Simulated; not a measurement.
# P: a trial structure relaxed

Where does P go from the start given, alpha-gallium type (Cmce, No. 64)?

Method: DFT PBE, scalar-relativistic, plane waves, PAW.

### 1 The structure to begin with

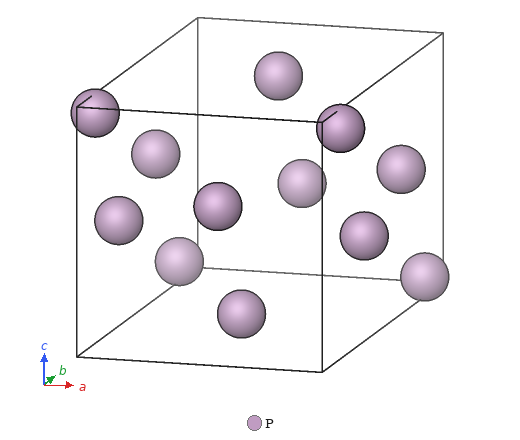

The starting structure, seen slightly off an axis (phosphorus pink). The cell drawn here is the conventional one.

As a file:

```cif
data_structure
_symmetry_space_group_name_H-M 'P 1'
_symmetry_Int_Tables_number 1
_cell_length_a 5.0680
_cell_length_b 5.0680
_cell_length_c 5.1577
_cell_angle_alpha 90.000
_cell_angle_beta 90.000
_cell_angle_gamma 118.916
_cell_volume 115.96
loop_
_atom_site_label
_atom_site_type_symbol
_atom_site_fract_x
_atom_site_fract_y
_atom_site_fract_z
_atom_site_occupancy
P1 P 0.15250 0.84750 0.07850 1
P2 P 0.65250 0.34750 0.42150 1
P3 P 0.84750 0.15250 0.92150 1
P4 P 0.34750 0.65250 0.57850 1
```

This is candidate A: alpha-gallium type (Cmce, No. 64).

### 2 A first look at the start (candidate A)

File input.yaml:

```yaml
crystal:
  lattice:
    - [2.5754014801, -4.3648279058, 0.0]
    - [2.5754014801, 4.3648279058, 0.0]
    - [0.0, 0.0, 5.1576544062]
  atoms:
    - { symbol: P, position: [0.1525, 0.8475, 0.0785] }
    - { symbol: P, position: [0.6525, 0.3475, 0.4215] }
    - { symbol: P, position: [0.8475, 0.1525, 0.9215] }
    - { symbol: P, position: [0.3475, 0.6525, 0.5785] }
basis:
  ecutwfc: 420
kpoints:
  mp_grid: { grid: [4, 4, 4] }
hamiltonian:
  xc: pbe
scf:
  occupations: { method: gaussian, width: 0.1 }
  lower_state_search: "off"
output:
  forces: true
  stress: true
  eigenvalues: true
```

Log, shortened:

```text
Warning: RAYON_NUM_THREADS=1 ignored (pool sized by the plan → 1); use --threads N
[...]
Pseudopotentials: kind: paw
Pseudopotential: P, paw, valence charge 5, recommended cutoff 420 eV (normal), P.paw
Functional definition: PBE
[...]
Crystal: 4 atoms, lattice volume = 115.956 Å³
Basis set: ecut = 420 eV, 2255 PW (Γ), exchange–correlation on 72×72×72 points (8 copies of the dense FFT grid, shifted against one another)
Bands: 14, of which v1, the nominal top of the filled ones, is band 10 counted from 1 (9 counted from 0)
Symmetry: 8 space group operations
Space group: Cmce (ITA 64), of the structure as read, at distance tolerance 4.9e-5 Å
k-points: 21 of 64
[...]
Free energy (F): -3016.709536 eV
[...]
E sigma→0 (E₀):  -3016.700946 eV
Entropy (-TS):   -0.017181 eV (-4.295 meV/atom)
Fermi energy:    2.921447 eV
[...]
--- Forces (eV/Å), atoms counted from 1 ---
  atom   1  P      0.00000000     0.47811202     0.31586700
  atom   2  P      0.00000000     0.47811202    -0.31586700
  atom   3  P     -0.00000000    -0.47811202    -0.31586700
  atom   4  P     -0.00000000    -0.47811202     0.31586700
[...]
--- Stress (GPa, compression-positive) ---
      -12.711703       0.000000       0.000000
        0.000000     -16.937343       0.000000
        0.000000       0.000000     -12.403953
  P = ⅓ Tr σ = -14.0177 GPa (-140.177 kbar)
--- Band table (eV; the first three rows and the last of 21) ---
  k-point 0: bands = ["-8.6924", "-6.1070", "-4.9754", "-4.9655", "-0.1121", "-0.1013", "0.1898", "1.3373", "1.6002", "2.2378", "3.4573", "4.0496", "4.3337", "4.3536"]
[...]
```

Wall time 2 s (1 thread of an Arm CPU, shared host); peak memory 0.32 GiB.

Read-out: pressure -14.0 GPa, largest force 0.57 eV/Å, gap on this mesh none (metal). Stress or forces are large, so a loose relaxation on a coarse mesh comes first.

(Continued in part 2 of 4.)
